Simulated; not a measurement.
## Band gap of InS (GaSe type monolayer) from density functionals to GW

Aim: the gap of InS (GaSe type monolayer) at several levels of theory on one structure, with the time that each takes.

Calculated with an electronic-structure code; density functionals, hybrids and G0W0, plane waves, PAW.

## Step 1: The starting structure

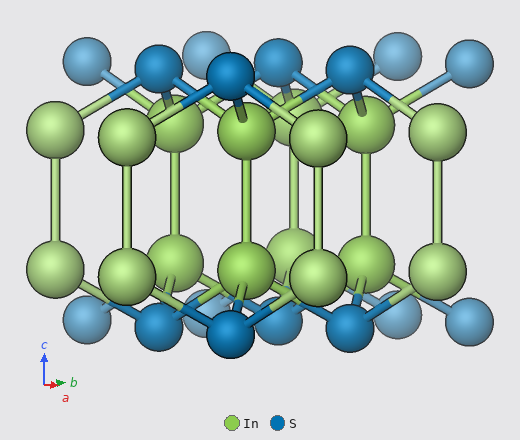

Start, viewed from the side, with the c axis up; indium green, sulfur blue. 2×2×1 cells are drawn. Some periodic images of atoms are drawn too.

The cell holds 4 atoms: 2 In and 2 S. Its edges and angles: a = 3.875 Å, b = 3.875 Å, c = 33.600 Å, α = 90.0°, β = 90.0°, γ = 120.0°. Vacuum lies along c.

The structure was relaxed with PBE-D3(BJ). At the settings of the band run the largest force is still 0.07 eV/Å. The runs that relaxed it are not among those shown. The Coulomb interaction is cut off across the vacuum.

The logs state that the PAW files were generated under PBE.

## Step 2: PBE on the 6×6×1 mesh

Levels along a band path and on the mesh show where this functional puts the band edges.

This step: DFT, PBE, plane waves, PAW; PAW set soft_1.

input.yaml reads:

```yaml
crystal:
  lattice:
    - [3.8746900943, 0.0, 0.0]
    - [-1.9373450472, 3.3555800535, 0.0]
    - [0.0, 0.0, 33.6]
  atoms:
    - { symbol: In, position: [0.3333333333, 0.6666666667, 0.5416468838] }
    - { symbol: In, position: [0.3333333333, 0.6666666667, 0.4583531162] }
    - { symbol: S, position: [0.6666666667, 0.3333333333, 0.5771880824] }
    - { symbol: S, position: [0.6666666667, 0.3333333333, 0.4228119176] }
  periodic: [true, true, false]
kpoints:
  mp_grid: { grid: [6, 6, 1] }
  band_path:
    path:
      - [0, 0, 0]
      - [0.5, 0, 0]
      - [0.3333333333333, 0.3333333333333, 0]
      - [0, 0, 0]
    npoints: 10
hamiltonian:
  xc: pbe
  pseudopotentials: { kind: paw, paw: { folder: soft_1 } }
scf:
  occupations: { method: fermi_dirac, width: 0.02 }
  n_extra_bands: 5
output:
  eigenvalues: true
  forces: true
  stress: true
  write_density: true
  write_potential: true
  elf: true
  volumetric_format: npy
```

Launch:

```sh
$ dft run input.yaml --threads 8 --pin off --max-ram 17510MiB --backend cpu --events-out ev --progress --plain --runs-dir out
```

Numbers of over 12 decimals in the logs are rounded to 6 here.

Output:

```text
scf.n_extra_bands = 5 over 19 filled bands (N_el = 38.0): the run solves 24 bands
Engine: dft, aarch64-unknown-linux-gnu
Pseudopotentials: kind: paw
Pseudopotential: In, paw, valence charge 13, recommended cutoff 420 eV (normal), soft_1/In.paw
Pseudopotential: S, paw, valence charge 6, recommended cutoff 420 eV (normal), soft_1/S.paw
Functional definition: PBE
  parameter kappa = 0.804
  parameter beta = 0.066725
  exchange = pbe_x(kappa = kappa, mu = beta*pi^2/3)
  correlation = pbe_c(beta = beta)
Crystal: 4 atoms, lattice volume = 436.862 Å³
Basis set: ecut = 420 eV, 8657 PW (Γ), exchange–correlation on 54×54×450 points (8 copies of the dense FFT grid, shifted against one another)
Bands: 24, of which v1, the nominal top of the filled ones, is band 19 counted from 1 (18 counted from 0)
Symmetry: 12 space group operations
Space group: P-6m2 (ITA 187), of the structure as read, at distance tolerance 7.6e-5 Å
k-points: 7 of 36 (time reversal used)
Non-local potential: In, projectors of the file, l = 0: 2, l = 1: 2, l = 2: 2, l = 3: 1
Non-local potential: S, projectors of the file, l = 0: 2, l = 1: 2, l = 2: 1
PAW form: soft (Blöchl's): semilocal exchange-correlation on the pseudo side does not see the compensation charge
PAW one-centre angular grid: In, 590 points (default); XC on 64 Gauss nodes
PAW one-centre angular grid: S, 110 points (default); XC on 64 Gauss nodes
Initial density: superposition of atomic densities (neutral atoms: chi_scale 0, normalization atom)
Initial wavefunctions: pseudopotential atomic-orbital guess
Functional: x = pbe(κ = 0.804, μ = 0.219515), c = pbe(β = 0.066725)
SCF iter   1: F=—  HF=-13002.891368 eV  |F-HF|=—  |Δ(HF+E_count)|=         —  Δρ=1.90e-2  dr2=3.37e0  ethr=3.10e-3  ⟨swp⟩=17.7  Hψ=1475  notcnv=0
preconditioner: auto → Resta (q_TF=auto, 1.816 Å⁻¹)  ε∞=1.7  [insulator: Δε(μ)=2.037 eV  Ē_g=13.421 eV  σ=0.020 eV  W_gap=1.00  n_scr=18 (ndim 8)  ℏωp=11.0 eV  f_vac=0.729  D(μ)=0.00/eV (n_scr^D=0)  ε∞_Penn≈1.7  vacuum switching on, ρ_ref=1.3e-2 e/Å³]
SCF iter   2: F=—  HF=-13002.231938 eV  |F-HF|=—  |Δ(HF+E_count)|=   6.59e-1  Δρ=1.01e-2  dr2=1.08e0  ethr=3.10e-3  ⟨swp⟩=5.0  Hψ=503  notcnv=0  defer=7
SCF iter   3: F=—  HF=-13002.077143 eV  |F-HF|=—  |Δ(HF+E_count)|=   1.55e-1  Δρ=5.15e-3  dr2=1.36e-1  ethr=2.84e-3  ⟨swp⟩=4.4  Hψ=382  notcnv=0  defer=7
SCF iter   4: F=—  HF=-13002.065565 eV  |F-HF|=—  |Δ(HF+E_count)|=   1.16e-2  Δρ=1.99e-3  dr2=1.39e-2  ethr=3.57e-4  ⟨swp⟩=3.7  Hψ=379  notcnv=0  defer=7
SCF iter   5: F=—  HF=-13002.066369 eV  |F-HF|=—  |Δ(HF+E_count)|=   8.04e-4  Δρ=2.80e-4  dr2=3.56e-4  ethr=3.65e-5  ⟨swp⟩=2.9  Hψ=298  notcnv=0  defer=7
SCF iter   6: F=—  HF=-13002.066536 eV  |F-HF|=—  |Δ(HF+E_count)|=   1.67e-4  Δρ=5.66e-5  dr2=1.78e-5  ethr=9.38e-7  ⟨swp⟩=3.3  Hψ=414  notcnv=0  defer=7
SCF iter   7: F=—  HF=-13002.066534 eV  |F-HF|=—  |Δ(HF+E_count)|=   1.81e-6  Δρ=1.13e-5  dr2=1.20e-6  ethr=4.69e-8  ⟨swp⟩=3.1  Hψ=359  notcnv=0  defer=6
SCF iter   8: F=-13002.066535 eV  HF=-13002.066535 eV  |F-HF|=1.20e-8  |Δ(HF+E_count)|=   1.02e-6  Δρ=2.90e-6  dr2=4.25e-8  ethr=2.63e-10  ⟨swp⟩=22.9  Hψ=2213  notcnv=0
SCF 1 converged in 8 iterations: F = -13002.066535 eV  dr2 = 4.25e-8
[...]
NSCF: frozen V_eff on 31 k-points
SCF converged after 8 iterations
Free energy (F): -13002.066535 eV
Harris-Foulkes:  -13002.066535 eV  (|F-HF|=1.20e-8)
Internal energy: -13002.066535 eV  (E = F + TS)
E sigma→0 (E₀):  -13002.066535 eV
Fermi energy:    -5.460653 eV
--- Per-component energies (eV) ---
  E_band       = -596.263136
  E_kinetic    = 646.663232
  E_local      = -64767.047558  (includes V_loc(G=0)·N_el)
  E_nonlocal   = 723.579210
  E_hartree    = 31858.869868
  E_xc         = -462.026389
  E_vxc        = -341.957670  (∫ρ·V_xc dr)
  E_paw        = -9636.849216  (= ΣΔE_a)
  E_vpaw       = -575.259564  (= ΣTr[D̂ρ^β])
  E_aug_tail   = 0.000293  (compensation charges beyond the density's cutoff)
  E_ewald      = 28634.744024
  E_smearing   = -0.000000  (= −TS)
  E_closure    = -0.000000  (closes the sum)
  Σ components = -13002.066535   (vs F -13002.066535, Δ=0.00e0)
--- Forces (eV/Å), atoms counted from 1 ---
  atom   1  In    -0.00000000     0.00000000     0.06019786
  atom   2  In    -0.00000000     0.00000000    -0.06019786
  atom   3  S      0.00000000    -0.00000000     0.06729992
  atom   4  S      0.00000000    -0.00000000    -0.06729992
  max |Σ_I F_I| component: 6.48e-17 eV/Å
--- 2D stress c σ (N/m, compression-positive) ---
        1.123929       0.000000       0.000000
        0.000000       1.123929       0.000000
        0.000000       0.000000       0.000000
  P = ½ c Tr σ = 1.1239 N/m
--- Band table (eV; the first three rows and the last of 7) ---
  k-point 0: bands = [... 15 lower, -7.1194, -7.0579, -7.0579, -6.4926, -4.5501, -3.1141, -0.7843, -0.7843, ... 1 higher]
  k-point 1: bands = [... 15 lower, -7.9813, -7.4052, -7.3134, -6.4074, -3.7010, -2.4524, -1.6392, -0.6910, ... 1 higher]
  k-point 2: bands = [... 15 lower, -8.1856, -7.9009, -7.7603, -6.6648, -3.6524, -3.4159, -1.6145, -1.1933, ... 1 higher]
  k-point 6: bands = [... 15 lower, -9.3508, -8.1884, -7.7792, -7.2946, -3.6757, -2.8666, -2.1400, -1.0937, ... 1 higher]
```

It took 3.2 s on 8 threads of Arm Neoverse V2, shared host; peak memory 0.84 GiB; 22 s of CPU time.

In the SCF lines HF is the Harris–Foulkes energy and dr2 the Hartree energy of the density residual, in eV; the loop may stop once dr2 is under the threshold and the program's other checks hold. Hψ counts applications of the Hamiltonian.

This step gave:

```
filled bands                    : 19
gap                             : 1.854 eV
valence top at                  : k = (0.100, 0.100, 0.000)
conduction bottom at            : Γ
least direct gap                : 1.942 eV
cell height                     : 33.6 Å
thickness between outer atoms   : 5.187 Å
ionisation potential (top face) : 6.404 eV
electron affinity (top face)    : 4.550 eV
```

Over mesh and path the gap is 1.854 eV, from k = (0.100, 0.100, 0.000) to k = Γ. The least direct gap found is 1.942 eV, at k = Γ. On the 6×6×1 mesh alone the same run gives 1.857 eV, so that mesh misses an edge of PBE: 1.857 − 1.854 = +0.003 eV.

## Step 3: PBE+SOC on the 6×6×1 mesh

This run has two-component orbitals with spin-orbit coupling.

This step: DFT, PBE with spin-orbit coupling, plane waves, PAW; PAW set soft_1.

input.yaml reads:

```yaml
crystal:
  lattice:
    - [3.8746900943, 0.0, 0.0]
    - [-1.9373450472, 3.3555800535, 0.0]
    - [0.0, 0.0, 33.6]
  atoms:
    - { symbol: In, position: [0.3333333333, 0.6666666667, 0.5416468838] }
    - { symbol: In, position: [0.3333333333, 0.6666666667, 0.4583531162] }
    - { symbol: S, position: [0.6666666667, 0.3333333333, 0.5771880824] }
    - { symbol: S, position: [0.6666666667, 0.3333333333, 0.4228119176] }
  periodic: [true, true, false]
kpoints:
  mp_grid: { grid: [6, 6, 1] }
  band_path:
    path:
      - [0.0, 0.0, 0.0]
      - [0.5, 0.0, 0.0]
      - [0.3333333333, 0.3333333333, 0.0]
      - [0.1, 0.1, 0.0]
    npoints: 1
hamiltonian:
  xc: pbe
  pseudopotentials: { kind: paw_fr, paw: { folder: soft_1 } }
scf:
  occupations: { method: fixed }
  n_extra_bands: 10
magnetization:
  noncollinear: true
  spin_orbit: true
output:
  eigenvalues: true
  forces: true
  stress: true
```

Output:

```text
[...]
non-collinear run that drives no moment, with spin-orbit: no starting moment large enough to seed its density (crystal.atoms[].spin), no starting occupations that ask for one, no magnetisation constraint and no magnetic field, so the semilocal B_xc is pinned to zero
Crystal: 4 atoms, lattice volume = 436.862 Å³
Basis set: ecut = 420 eV, 8657 PW (Γ), exchange–correlation on 54×54×450 points (8 copies of the dense FFT grid, shifted against one another)
Bands: 48, of which v1, the nominal top of the filled ones, is band 38 counted from 1 (37 counted from 0)
Symmetry: 12 space group operations + 12 with time reversal
[...]
k-points: 7 of 36 (time reversal used)
Projection manifold: j_resolved (fully-relativistic pseudo-atomic orbitals)
[...]
atom   1  In    -0.00000000     0.00000000     0.05619074
  atom   2  In    -0.00000000     0.00000000    -0.05619074
  atom   3  S      0.00000000    -0.00000000     0.06085757
  atom   4  S      0.00000000    -0.00000000    -0.06085757
  max |Σ_I F_I| component: 7.40e-17 eV/Å
--- 2D stress c σ (N/m, compression-positive) ---
        1.078582       0.000000       0.000000
        0.000000       1.078582       0.000000
        0.000000       0.000000       0.000000
  P = ½ c Tr σ = 1.0786 N/m
--- Band table (eV; the first three rows and the last of 7) ---
  k-point 0: bands = [... 34 lower, -7.0197, -7.0197, -6.4863, -6.4863, -4.5462, -4.5462, -3.1237, -3.1237, ... 6 higher]
  k-point 1: bands = [... 34 lower, -7.3140, -7.3140, -6.4049, -6.4049, -3.6967, -3.6967, -2.4646, -2.4646, ... 6 higher]
  k-point 2: bands = [... 34 lower, -7.7612, -7.7612, -6.6627, -6.6627, -3.6529, -3.6529, -3.4109, -3.4109, ... 6 higher]
  k-point 6: bands = [... 34 lower, -7.8019, -7.7608, -7.3022, -7.2829, -3.7105, -3.6323, -2.8767, -2.8465, ... 6 higher]
  ° read free of the cell's end (the report's vacuum.weakly_bound_levels)
[key lines of the parts left out:]
SCF converged after 9 iterations
Magnetization: |M| = 0.0000 μB,  M = (+0.0000, +0.0000, +0.0000) μB
Free energy (F): -13005.914398 eV
Fermi energy:    -6.404863 eV
```

It took 9.9 s on 8 threads; peak memory 2.3 GiB.

Numbers from this step:

```
gap                             : 1.854 eV
valence top at                  : k = (0.100, 0.100, 0.000)
conduction bottom at            : Γ
least direct gap                : 1.940 eV
cell height                     : 33.6 Å
thickness between outer atoms   : 5.187 Å
ionisation potential (top face) : 6.400 eV
electron affinity (top face)    : 4.546 eV
```

Over mesh and listed points the gap is 1.854 eV, from k = (0.100, 0.100, 0.000) to k = Γ. The least direct gap found is 1.940 eV, at k = Γ. On the 6×6×1 mesh alone the same run gives 1.859 eV, so that mesh misses an edge of PBE+SOC: 1.859 − 1.854 = +0.005 eV. PBE+SOC against PBE: 1.854 − 1.854 = +0.000 eV, with the same mesh, set of files (read in its fully relativistic form for the spin-orbit run) and cutoff, and both edges at the same k points. The spin-orbit run sees mesh and listed points alone, so its gap is an upper bound: the coupling can move an edge off these points, the more so as this crystal has no centre of inversion, and the change over the zone, its sign included where it is small, is not known.

## Step 4: HSE06 on the 3×3×1 mesh

HSE06 mixes in a quarter of exact exchange at short range.

This step: DFT, HSE06, plane waves, PAW; PAW set soft_1.

input.yaml: that of step 3 with these lines changed.

```diff
@@ -12,3 +12,3 @@
 kpoints:
-  mp_grid: { grid: [6, 6, 1] }
+  mp_grid: { grid: [3, 3, 1] }
   band_path:
@@ -21,13 +21,8 @@
 hamiltonian:
-  xc: pbe
-  pseudopotentials: { kind: paw_fr, paw: { folder: soft_1 } }
+  xc: hse06
+  pseudopotentials: { kind: paw, paw: { folder: soft_1 } }
 scf:
   occupations: { method: fixed }
-  n_extra_bands: 10
-magnetization:
-  noncollinear: true
-  spin_orbit: true
+  n_extra_bands: 5
 output:
   eigenvalues: true
-  forces: true
-  stress: true
```

Output:

```text
[...]
exact exchange: scf.exx.singularity resolves to wigner_seitz, which cuts the screened interaction at the faces of the exchange supercell's Wigner-Seitz cell, so that each pair interacts once, at the shortest of its separations (the periodic images that this leaves out come, for a point-like exchange hole, to about 0.001 eV on a filled level). The cut falls within the interaction's reach, and what an exchange supercel [...]
[...]
Internal energy: -13010.894093 eV  (E = F + TS)
E sigma→0 (E₀):  -13010.894093 eV
Fermi energy:    -7.004362 eV
[...]
--- Band table (eV) ---
  k-point 0: bands = [... 15 lower, -7.7803, -7.7133, -7.7133, -7.0044, -4.2038, -2.7307, -0.3376, -0.3376, ... 1 higher]
  k-point 1: bands = [... 15 lower, -8.9508, -8.6279, -8.4794, -7.2205, -3.4524, -3.0003, -1.2659, -0.7927, ... 1 higher]
  k-point 2: bands = [... 15 lower, -10.1834, -8.9774, -8.5330, -7.8734, -3.5600, -2.4116, -1.8884, -0.7073, ... 1 higher]
  the weakly bound empty levels are not read free of the cell's end (exact_exchange)
[key lines of the parts left out:]
Free energy (F): -13010.894093 eV
```

It took 22 s on 8 threads; peak memory 0.97 GiB; 2.2 min of CPU time.

This step gave:

```yaml
gap: 2.731 eV
valence_top_at: k = (0.100, 0.100, 0.000)
conduction_bottom_at: Γ
least_direct_gap: 2.801 eV
ionisation_potential_top_face: 6.934 eV
electron_affinity_top_face: 4.204 eV
exact_exchange_fraction: 0.25
```

Over mesh and listed points the gap is 2.731 eV, from k = (0.100, 0.100, 0.000) to k = Γ. The least direct gap found is 2.801 eV, at k = Γ. On the 3×3×1 mesh alone the same run gives 2.801 eV, so that mesh misses an edge of HSE06: 2.801 − 2.731 = +0.070 eV. HSE06 against PBE: 2.731 − 1.854 = +0.877 eV. The runs also differ in mesh (6×6×1 and 3×3×1), so how much of this comes from the functional alone is not known.

(Continued in part 2 of 2.)

[Paths, hosts, dates, memory and timing lines, banners, echoed tables and standing remarks are left out of the program output.]

[Logs are printed without paths, hosts, clocks, repeated set-up lines and the standing remarks that a program may print on its own settings, such as how far it seeks lower states.]

[Runs of the session that timed out or met a known fault of the program may be left out.]

[Cells called generated may have been cut or substituted from an entry of the Crystallography Open Database or the Materials Project.]

[Hosts, paths, dates, database ids (printed as entryN), source tags and the programs' standing remarks are cut or masked in the printed files.]
